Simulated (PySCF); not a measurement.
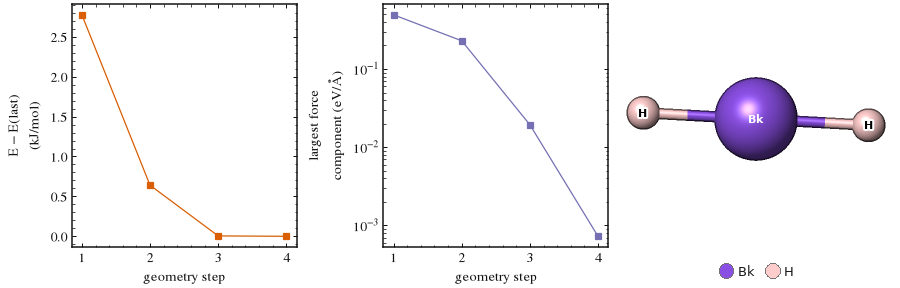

Beside the plot: the molecule at the start.

History of a geometry optimisation. BkH2 molecule, multiplicity 8; UKS-based PBE0, Bk Stuttgart RSC 1997 with ECP60, H def2-TZVP; non-relativistic Hamiltonian with scalar-relativistic core potentials; density fitting (PySCF). The start has point group D∞h, which is kept. A held symmetry can leave a saddle point.

The optimisation met its thresholds at geometry 4, counting the start as the first. The energy fell by about 2.8 kJ/mol from the first step to the last. The largest force component goes from about 0.49 eV/Å at the start to 7 × 10⁻⁴ eV/Å at the end.

The PySCF run behind this (3 atoms in its input) needed 9.5 s of wall time on 4 threads (processor not recorded).
